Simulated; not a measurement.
# The perfect (4,1) C nanotube, part 2 of 4

Wanted: the relaxed geometry and the bands of the (4,1) C nanotube.

DFT PBE, plane waves, PAW; relaxation of a wire's period (the session's first sound run).

So far. Step 2 (The relaxed wire): The cell's length comes to 6.501 Å with spin left out.

### Step 3. The wire at its relaxed period

This step: DFT PBE, plane waves, PAW; channels and complex bands of a perfect wire.

At the relaxed period the Bloch states of the perfect wire are found at each energy: those that move forward count the open channels, and those that decay describe how a disturbance dies away inside the wire itself. An energy step of 0.035 eV is under the 0.039 eV that the program asks for its thermal average at 300 K.

input.yaml

```yaml
crystal:
  lattice:
    - [10.388, 0.0, 0.0]
    - [0.0, 10.378, 0.0]
    - [0.0, 0.0, 6.5008323855]
  atoms:
    - { symbol: C, position: [0.409339535, 0.657144124, 0.99876104] }
    - { symbol: C, position: [0.68127666, 0.499981494, 0.001232433] }
    - { symbol: C, position: [0.326738779, 0.446493995, 0.070193176] }
    - { symbol: C, position: [0.540329079, 0.676905042, 0.072662977] }
    - { symbol: C, position: [0.336642381, 0.578721068, 0.144095224] }
    - { symbol: C, position: [0.513524568, 0.319014888, 0.141623909] }
    - { symbol: C, position: [0.386946282, 0.358100103, 0.215527683] }
    - { symbol: C, position: [0.679248837, 0.472922578, 0.213052981] }
    - { symbol: C, position: [0.566235129, 0.668904865, 0.284476937] }
    - { symbol: C, position: [0.613024505, 0.358102663, 0.286957035] }
    - { symbol: C, position: [0.350196997, 0.602221691, 0.355901481] }
    - { symbol: C, position: [0.663323251, 0.578729185, 0.358381524] }
    - { symbol: C, position: [0.367076195, 0.376555448, 0.427328617] }
    - { symbol: C, position: [0.459634325, 0.676901673, 0.429804983] }
    - { symbol: C, position: [0.318688597, 0.499980668, 0.501232433] }
    - { symbol: C, position: [0.590625721, 0.342818038, 0.49876104] }
    - { symbol: C, position: [0.459636178, 0.32305712, 0.572662977] }
    - { symbol: C, position: [0.673226477, 0.553468167, 0.570193176] }
    - { symbol: C, position: [0.486440689, 0.680947274, 0.641623909] }
    - { symbol: C, position: [0.663322875, 0.421241094, 0.644095224] }
    - { symbol: C, position: [0.32071642, 0.527039584, 0.713052981] }
    - { symbol: C, position: [0.613018975, 0.641862059, 0.715527683] }
    - { symbol: C, position: [0.386940752, 0.641859499, 0.786957035] }
    - { symbol: C, position: [0.433730127, 0.331057297, 0.784476937] }
    - { symbol: C, position: [0.336642005, 0.421232976, 0.858381524] }
    - { symbol: C, position: [0.64976826, 0.397740471, 0.855901481] }
    - { symbol: C, position: [0.540330931, 0.323060489, 0.929804983] }
    - { symbol: C, position: [0.632889062, 0.623406713, 0.927328617] }
kpoints:
  mp_grid: { grid: [1, 1, 13] }
  band_path: { path: ["Γ", Z], npoints: 50 }
scf:
  occupations: { method: fermi_dirac, width: 0.05 }
hamiltonian:
  xc: pbe
output:
  transmission:
    e_range: [-2, 2]
    de: 0.035
    kmesh: [1, 1]
    reduced_basis: true
    leads: [[0, 0]]
  dos: { e_range: [-5, 4] }
  write_potential: true
  write_density: true
  volumetric_format: npy
  elf: true
```

Command:

```bash
$ dft run input.yaml --threads 8 --pin off --max-ram 16384MiB --backend cpu --events-out ev --progress --plain --runs-dir out
```

Numbers of over 12 decimals in the logs are rounded to 6 here.

Output:

```text
[...]
Crystal: 28 atoms, lattice volume = 700.833 Å³
Basis set: ecut = 420 eV, 13753 PW (Γ)
Bands: 84, of which v1, the nominal top of the filled ones, is band 56 counted from 1 (55 counted from 0)
Symmetry: 2 space group operations
[...]
k-points: 7 of 13 (time reversal used)
[...]
SCF iter   1: F=—  HF=-7009.859562 eV  |F-HF|=—  |Δ(HF+E_count)|=         —  Δρ=6.52e-3  dr2=1.89e-1  ethr=1.77e-3  ⟨swp⟩=12.3  Hψ=3745  notcnv=0  defer=88
[...]
SCF iter   6: F=-7009.842866 eV  HF=-7009.842865 eV  |F-HF|=7.40e-8  |Δ(HF+E_count)|=   2.17e-6  Δρ=3.04e-6  dr2=3.95e-8  ethr=8.93e-11  ⟨swp⟩=22.1  Hψ=4317  notcnv=0
SCF 1 converged in 6 iterations: F = -7009.842866 eV  dr2 = 3.95e-8
[...]
NSCF: frozen V_eff on 51 k-points
transmission: 12 of 12 steps passed
WARN: The output density's exchange-correlation potential varies sharply where the density is thin. Do not read a vacuum level from v_tot or v_xc, or from such a field of the output density. On a cell that repeats whose density bears no net charge and no dipole along the vacuum's axis use v_es (v_loc + v_h of the components); under efield.dipole_correction with no amplitude use v_es + v_field, which holds any externa [...]
SCF converged after 6 iterations
Free energy (F): -7009.842866 eV
[...]
Internal energy: -7009.818691 eV  (E = F + TS)
E sigma→0 (E₀):  -7009.830778 eV
Entropy (-TS):   -0.024175 eV (-0.863 meV/atom)
Fermi energy:    -0.787571 eV
[...]
--- Band table (eV; the first three rows and the last of 7) ---
  k-point 0: bands = [... 52 lower, -3.1967, -2.0858, -1.1413, -1.1408, 0.7351, 0.7428, 0.7754, 0.7768, ... 24 higher]
  k-point 1: bands = [... 52 lower, -3.1802, -2.1091, -1.4072, -0.8706, 0.2885, 0.5114, 0.7912, 1.0395, ... 24 higher]
  k-point 2: bands = [... 52 lower, -3.0672, -2.1758, -1.6636, -0.6075, -0.1656, 0.2413, 0.5268, 1.3040, ... 24 higher]
  k-point 6: bands = [... 52 lower, -2.5295, -2.5029, -1.4713, -1.1868, -1.0664, -0.9288, 0.7272, 1.0187, ... 24 higher]
--- Transmission ---
  basis      : 949 plane waves across, 12 finite elements along
  points     : 1, standing for a mesh of 1 x 1
  filling    : by the input's occupations and mesh, since the crystals that have channels conduct as metals do. If one of these is a semiconductor, that mesh has misplaced its level
  energies   : 115 from -2.000000 to 1.990000 eV about the Fermi level, 0.035000 eV apart; the leads are filled to 0.000000 eV, and channels, transmission and decay are at -0.005000 eV
  crystal 0  : C28, at the sites [0, 0], period 6.5008 Å: whole cells are its period
    offset         : up to 0.0000 Å between an atom of the period and one for which it stands
    filled         : 9.9 meV over the level at which it is neutral
    channels       : 4.000000e0 a spin
    conductance    : 2.8748e14 S/m² at 300 K; may be off by some 0.0 % by where its bands' edges are placed, 0.0 % from the distance to neutral
```

It took 25 min on 8 threads of Arm Neoverse V1, shared host; peak memory 11 GiB.

This step gave:

```yaml
energy_at_zero_smearing: -7009.8308 eV
channels_at_the_energy_nearest_the_fermi_level_one_spin: 4
conductance_of_the_lead_as_this_run_defines_it: 4.000 G₀
band_gap: 0 eV
```

Table of open channels of the lead, one spin by energy, zero at the Fermi level:

| energy (eV) | open channels of the lead, one spin |
| --- | --- |
| -2.0000 | 5 |
| -1.7550 | 5 |
| -1.5100 | 3 |
| -1.2650 | 2 |
| -0.9850 | 2 |
| -0.7400 | 2 |
| -0.4950 | 2 |
| -0.2500 | 4 |
| -0.0050 | 4 |
| 0.2400 | 4 |
| 0.4850 | 2 |
| 0.7650 | 2 |
| 1.0100 | 2 |
| 1.2550 | 4 |
| 1.5000 | 4 |
| 1.7450 | 4 |

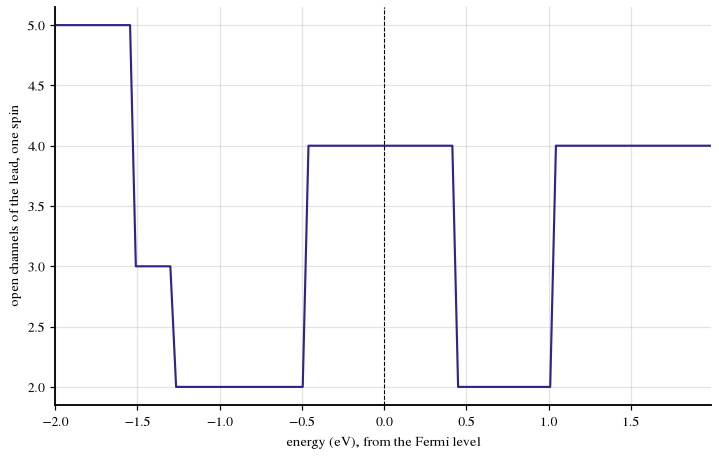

Open channels of the lead, one spin, plotted against energy.

The slowest values at each energy, most degenerate partners merged, listed up to 1.5 1/Å. Im kz of the slowest decaying states against energy, zero at the Fermi level:

| energy (eV) | decay 1 (Å⁻¹) | decay 2 (Å⁻¹) | decay 3 (Å⁻¹) | decay 4 (Å⁻¹) |
| --- | --- | --- | --- | --- |
| -2.000 | 0.223 | 0.357 | 0.376 | 0.458 |
| -1.510 | 0.00212 | 0.298 | 0.406 | 0.429 |
| -0.985 | 0.0872 | 0.248 | 0.350 | 0.431 |
| -0.495 | 0.0156 | 0.348 | 0.385 | 0.449 |
| -0.005 | 0.387 | 0.410 | 0.462 | 0.494 |
| 0.485 | 0.0391 | 0.392 | 0.428 | 0.471 |
| 1.010 | 0.00696 | 0.373 | 0.440 | 0.477 |
| 1.500 | 0.331 | 0.444 | 0.480 | 0.491 |

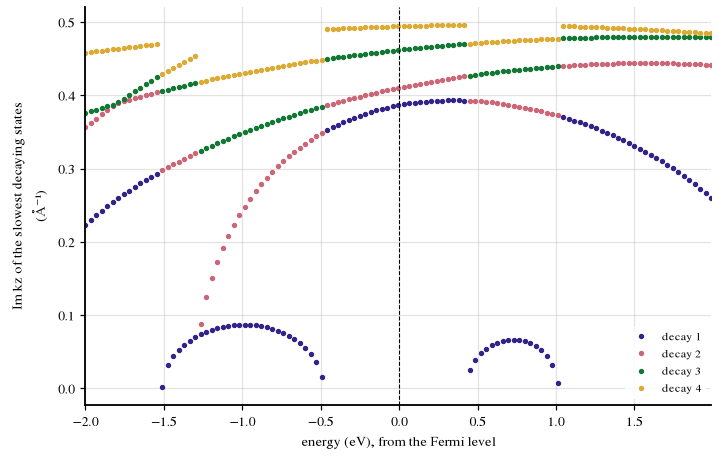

Im kz of the slowest decaying states against energy.

The electronic bands at the labelled points (eV, zero at the Fermi level):

| point | band 53 | band 54 | band 55 | band 56 | band 57 | band 58 | band 59 | band 60 |
| --- | --- | --- | --- | --- | --- | --- | --- | --- |
| Γ | -2.41 | -1.30 | -0.35 | -0.35 | 1.52 | 1.53 | 1.56 | 1.56 |
| Z | -1.83 | -1.83 | -0.48 | -0.48 | -0.28 | -0.28 | 1.66 | 1.66 |

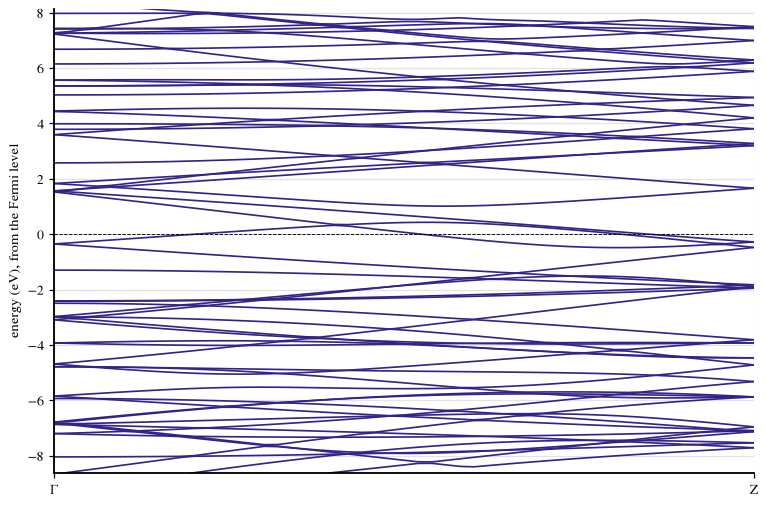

Electronic bands along the path.

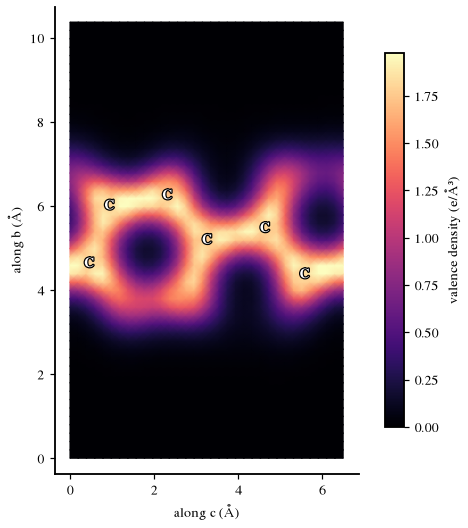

Valence density in the cb plane at fractional x = 0.337, with atoms of C within 0.2 Å of it. It is the smooth field of the valence electrons, not physical close to the nuclei.

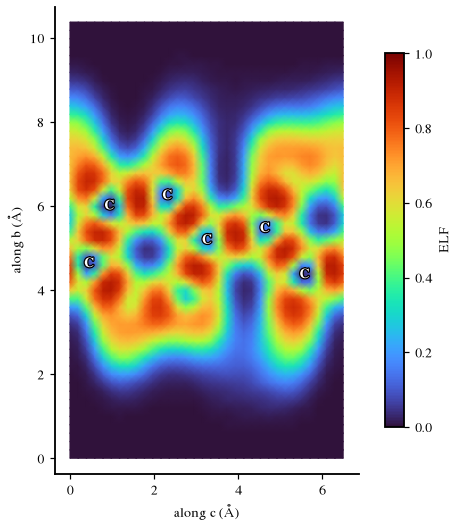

ELF in the cb plane at fractional x = 0.337, with atoms of C within 0.2 Å of it. It is the smooth field of the valence electrons, not physical close to the nuclei.

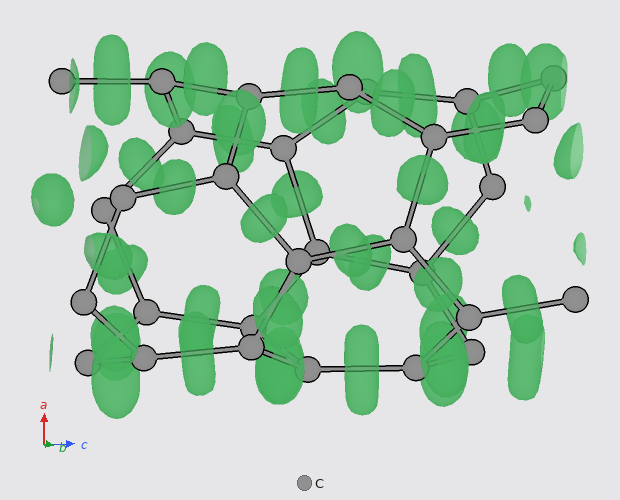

Surface of ELF = 0.85.

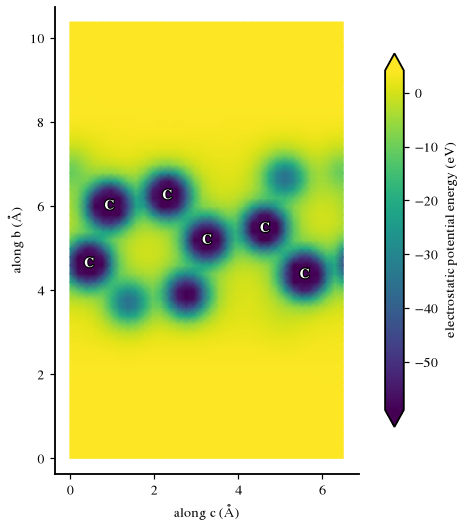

Electrostatic potential energy in the cb plane at fractional x = 0.337, with atoms of C within 0.2 Å of it. With pseudopotentials it is smooth inside the atoms' cores, unlike the true potential.

By hand: the program gives 2.8748 × 10^14 S/m² over the cell's cross-section of 107.81 Å² = 1.078 × 10^-18 m², so one cell conducts 3.099 × 10^-4 S. Divided by G0 = 2e²/h = 7.748 × 10^-5 S this is 4.00 G0, a resistance of 3.23 kΩ.

At the computed energy nearest the Fermi level there are 4 channels a spin, and the thermal average gives 4.00 G₀.

### Step 4. Levels at the same atoms, level LDA, cutoff 420 eV

This step: DFT LDA, plane waves, PAW; bands of a perfect wire at the PBE geometry.

The atoms stay at the PBE geometry and the functional changes. At fixed atoms LDA and the gradient-corrected functionals usually give like bands; this run checks that. Against the first PBE run of this kind, the mesh along the wire has 10 points against 13.

input.yaml: that of step 3 with these lines changed.

```diff
@@ -35,3 +35,3 @@
 kpoints:
-  mp_grid: { grid: [1, 1, 13] }
+  mp_grid: { grid: [1, 1, 10] }
   band_path: { path: ["Γ", Z], npoints: 50 }
@@ -40,14 +40,2 @@
 hamiltonian:
-  xc: pbe
-output:
-  transmission:
-    e_range: [-2, 2]
-    de: 0.035
-    kmesh: [1, 1]
-    reduced_basis: true
-    leads: [[0, 0]]
-  dos: { e_range: [-5, 4] }
-  write_potential: true
-  write_density: true
-  volumetric_format: npy
-  elf: true
+  xc: lda
```

Output:

```text
[...]
Crystal: 28 atoms, lattice volume = 700.833 Å³
Basis set: ecut = 420 eV, 13753 PW (Γ)
Bands: 84, of which v1, the nominal top of the filled ones, is band 56 counted from 1 (55 counted from 0)
Symmetry: 2 space group operations
[...]
k-points: 6 of 10 (time reversal used)
[...]
SCF iter   1: F=—  HF=-6786.321320 eV  |F-HF|=—  |Δ(HF+E_count)|=         —  Δρ=6.67e-3  dr2=1.96e-1  ethr=1.77e-3  ⟨swp⟩=11.3  Hψ=3113  notcnv=0  defer=89
[...]
SCF iter   7: F=-6786.267708 eV  HF=-6786.267708 eV  |F-HF|=2.62e-9  |Δ(HF+E_count)|=   2.34e-7  Δρ=6.39e-7  dr2=3.45e-9  ethr=8.93e-11  ⟨swp⟩=24.0  Hψ=3141  notcnv=0
SCF 1 converged in 7 iterations: F = -6786.267708 eV  dr2 = 3.45e-9
[...]
SCF converged after 7 iterations
Free energy (F): -6786.267708 eV
[...]
Internal energy: -6786.230962 eV  (E = F + TS)
E sigma→0 (E₀):  -6786.249335 eV
Entropy (-TS):   -0.036746 eV (-1.312 meV/atom)
Fermi energy:    -1.046275 eV
[...]
--- Band table (eV; the first three rows and the last of 6) ---
  k-point 0: bands = [... 52 lower, -3.4629, -2.3342, -1.4026, -1.4021, 0.4693, 0.4762, 0.5317, 0.5331, ... 24 higher]
  k-point 1: bands = [... 52 lower, -3.4351, -2.3743, -1.7457, -1.0531, -0.1102, 0.1879, 0.4382, 0.8748, ... 24 higher]
  k-point 2: bands = [... 52 lower, -3.1084, -2.4846, -2.0713, -0.7334, -0.6961, -0.1676, 0.1072, 1.2207, ... 24 higher]
  k-point 5: bands = [... 52 lower, -2.8774, -2.8774, -1.5225, -1.5225, -1.3150, -1.3150, 0.5997, 0.5997, ... 24 higher]
```

It took 48 s on 8 threads; peak memory 3.5 GiB; 6.3 min of CPU time.

This step gave:

```yaml
energy_at_zero_smearing: -6786.2493 eV
```

The electronic bands at the labelled points (eV, zero at the Fermi level):

| point | band 53 | band 54 | band 55 | band 56 | band 57 | band 58 | band 59 | band 60 |
| --- | --- | --- | --- | --- | --- | --- | --- | --- |
| Γ | -2.42 | -1.29 | -0.36 | -0.36 | 1.52 | 1.52 | 1.58 | 1.58 |
| Z | -1.83 | -1.83 | -0.48 | -0.48 | -0.27 | -0.27 | 1.65 | 1.65 |

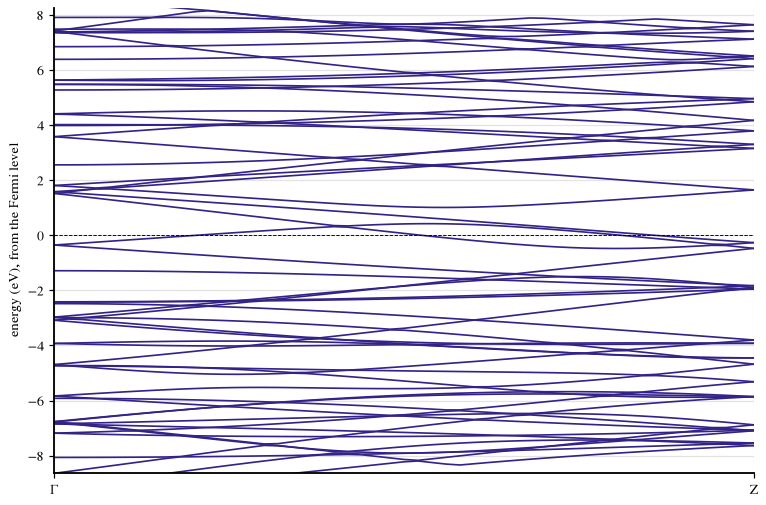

Electronic bands along the path.

Bands cross the Fermi level, as under PBE at the relaxed period.

### Step 5. Levels at the same atoms, level PBEsol, cutoff 420 eV

This step: DFT PBEsol, plane waves, PAW; bands of a perfect wire at the PBE geometry.

The atoms stay at the PBE geometry and the functional changes. At fixed atoms LDA and the gradient-corrected functionals usually give like bands; this run checks that. Against the first PBE run of this kind, the mesh along the wire has 10 points against 13.

input.yaml: that of step 4 with these lines changed.

```diff
@@ -40,2 +40,2 @@
 hamiltonian:
-  xc: lda
+  xc: pbesol
```

Output:

```text
[...]
Crystal: 28 atoms, lattice volume = 700.833 Å³
Basis set: ecut = 420 eV, 13753 PW (Γ)
Bands: 84, of which v1, the nominal top of the filled ones, is band 56 counted from 1 (55 counted from 0)
Symmetry: 2 space group operations
[...]
k-points: 6 of 10 (time reversal used)
[...]
--- Band table (eV; the first three rows and the last of 6) ---
  k-point 0: bands = [... 52 lower, -3.2488, -2.1247, -1.1844, -1.1840, 0.6825, 0.6895, 0.7222, 0.7235, ... 24 higher]
  k-point 1: bands = [... 52 lower, -3.2211, -2.1645, -1.5298, -0.8318, 0.0969, 0.3787, 0.6702, 1.0651, ... 24 higher]
  k-point 2: bands = [... 52 lower, -2.9129, -2.2740, -1.8569, -0.5074, -0.4943, 0.0237, 0.3298, 1.4112, ... 24 higher]
  k-point 5: bands = [... 52 lower, -2.6643, -2.6643, -1.3123, -1.3123, -1.1218, -1.1218, 0.8304, 0.8304, ... 24 higher]
[key lines of the parts left out:]
SCF converged after 7 iterations
Free energy (F): -6890.892110 eV
Fermi energy:    -0.832303 eV
```

It took 48 s on 8 threads; peak memory 3.5 GiB.

Bands cross the Fermi level, as under PBE at the relaxed period.

### Step 6. Another level of theory, level r2SCAN, cutoff 500 eV

This step: DFT r2SCAN, plane waves, PAW; bands of a perfect wire at the PBE geometry.

The atoms stay at the PBE geometry and the functional changes. r2SCAN also reads the kinetic-energy density; it often gives larger moments and wider gaps than PBE, at a higher cost. Against the first PBE run of this kind, the cutoff is 500 eV against 420 and the mesh along the wire has 10 points against 13.

input.yaml: that of step 5 with these lines changed.

```diff
@@ -40,2 +40,2 @@
 hamiltonian:
-  xc: pbesol
+  xc: r2scan
```

Output:

```text
[...]
Crystal: 28 atoms, lattice volume = 700.833 Å³
Basis set: ecut = 500 eV, 17779 PW (Γ), exchange–correlation on 320×320×192 points (64 copies of the dense FFT grid, shifted against one another)
Bands: 84, of which v1, the nominal top of the filled ones, is band 56 counted from 1 (55 counted from 0)
Symmetry: 2 space group operations
[...]
k-points: 6 of 10 (time reversal used)
[...]
--- Band table (eV; the first three rows and the last of 6) ---
  k-point 0: bands = [... 52 lower, -3.4111, -2.2457, -1.2259, -1.2255, 0.7892, 0.7961, 0.8112, 0.8126, ... 24 higher]
  k-point 1: bands = [... 52 lower, -3.3817, -2.2866, -1.5936, -0.8498, 0.1676, 0.4481, 0.7619, 1.1728, ... 24 higher]
  k-point 2: bands = [... 52 lower, -3.0476, -2.3993, -1.9411, -0.5032, -0.4576, 0.0724, 0.3963, 1.5367, ... 24 higher]
  k-point 5: bands = [... 52 lower, -2.7961, -2.7961, -1.3549, -1.3549, -1.1337, -1.1337, 0.9341, 0.9341, ... 24 higher]
[key lines of the parts left out:]
SCF converged after 7 iterations
Free energy (F): -7028.867169 eV
Fermi energy:    -0.843133 eV
```

Run time: 76 s. Hardware: 8 threads; peak memory 5.2 GiB; 10 min of CPU time.

Bands cross the Fermi level, as under PBE at the relaxed period.

[end of part 2 of 4]

[Logs are printed without paths, hosts, clocks, repeated set-up lines and the standing remarks that a program may print on its own settings, such as how far it seeks lower states.]

[Hosts, paths, dates, database ids (printed as entryN), source tags and the programs' standing remarks are cut or masked in the printed files.]
